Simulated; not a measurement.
CFMgO (SMILES F[C]1[O][Mg]1) (doublet)

```yaml
atoms:
  - { symbol: C, position_ang: [-1.7342, -2.2716, -1.4825] }
  - { symbol: F, position_ang: [-0.4365, -1.9621, -1.4195] }
  - { symbol: Mg, position_ang: [-3.7984, -2.7329, -1.2951] }
  - { symbol: O, position_ang: [-2.1702, -2.4961, -2.6195] }
```

Geometry: r2SCAN-D4/def2-SVP.

Method: isolated molecule in a Gaussian basis; Kohn-Sham density functional theory, functional PBE0.

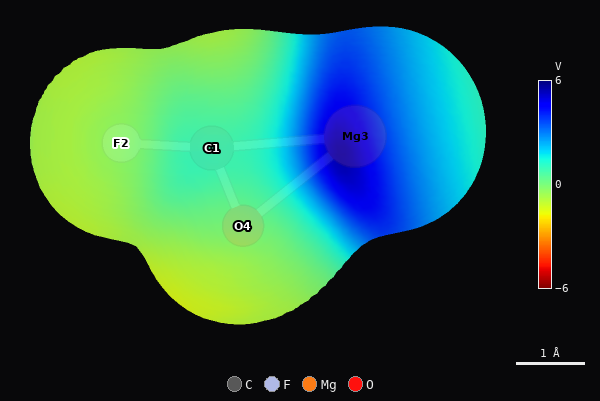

Figure 1. The molecular electrostatic potential painted on the density surface at 0.004 e/bohr³, seen across its widest extent; the colour scale runs from red (negative) to blue (positive).

**Which sites attract a positive test charge, and which a negative one?**

A positive charge is drawn to the negative regions and a negative charge to the positive ones. The most negative region (about −1.4 V) lies over O4, the most positive (about +5.3 V) over Mg3. O4 is a likely acceptor of a hydrogen bond.

**What dipole moment does the calculation give?**

Its dipole moment is 2.91 D.

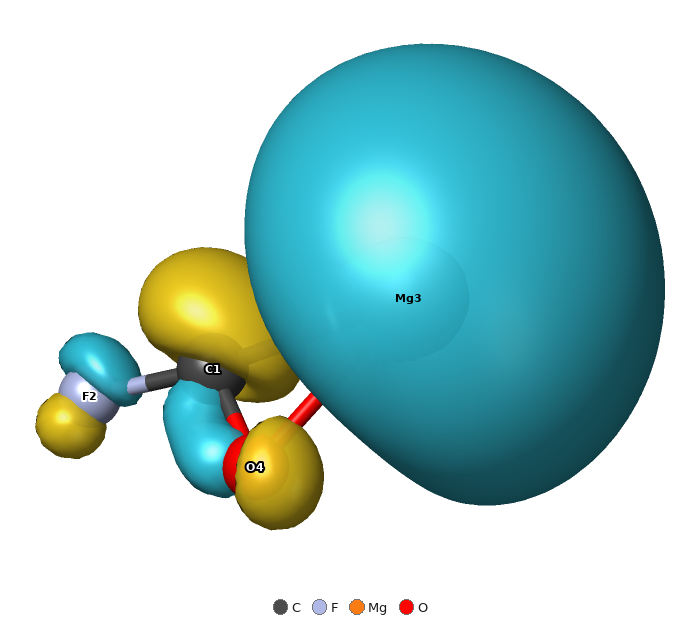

Figure 2. The LUMO (β) at ±0.08 Å⁻³ᐟ² (yellow and cyan are the two phases), seen at a tilt.

**Where does this orbital lie, and at what energy?**

By Hirshfeld shares it lies mainly on Mg3 (about 90 %) and C1 (about 5 %). Its energy is −2.59 eV.

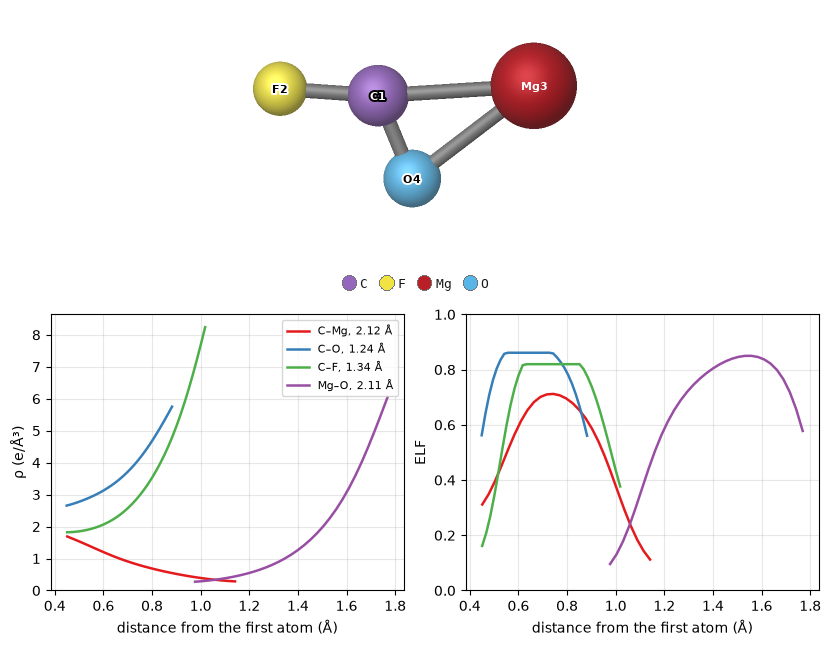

Figure 3. Total electron density and electron localisation function along straight lines between neighbouring atoms. The curves leave out the atomic cores. The structure is drawn too.

**Compare the contacts.**

C–Mg (2.12 Å): ρ is about 0.33 e/Å³ halfway; the ELF peaks at about 0.70 in the valence shell of C, 0.7 Å from its nucleus, and is about 0.25 at the midpoint.
C–O (1.24 Å): the density is about 3.2 e/Å³ at the midpoint; the ELF peaks at about 0.85 between the atoms, as expected for a polar covalent bond.
C–F (1.34 Å): the density is about 2.4 e/Å³ at the midpoint; the ELF peaks at about 0.80 between the atoms, as expected for a polar covalent bond.
Mg–O (2.11 Å): ρ is about 0.33 e/Å³ halfway; the ELF peaks at about 0.85 in the valence shell of O, 0.6 Å from its nucleus, and is about 0.25 at the midpoint; an ionic contact with no shared pair.

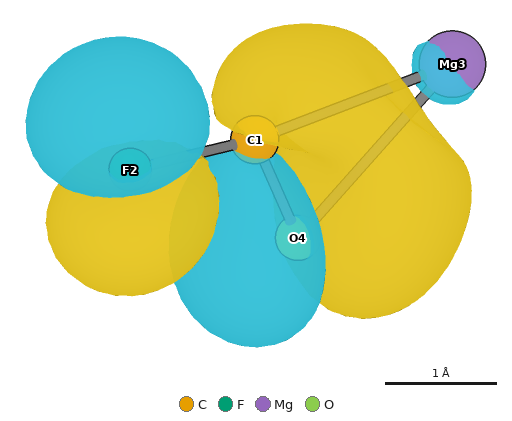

Figure 4. The HOMO−1 (β) at ±0.1 Å⁻³ᐟ² (yellow and cyan are the two phases), seen at a tilt.

**What is the character of this orbital?**

By Hirshfeld shares it lies mainly on O4 (about 40 %), F2 (about 40 %) and C1 (about 10 %); it is symmetric in the molecular plane (an in-plane orbital: σ, lone-pair or in-plane π type); largely a combination of lone pairs on O4 and F2. Its energy is −10.71 eV.

Timing: the run behind this (4 atoms in its input) took 10 s of wall time on one thread of Intel Xeon 6975P-C (Granite Rapids). The command was `dft run input.yaml --threads 1 --pin off --max-ram 2610MiB --events-out events.jsonl --progress --plain --runs-dir runs`. The host was shared, so the time is rough. The program was a development build.
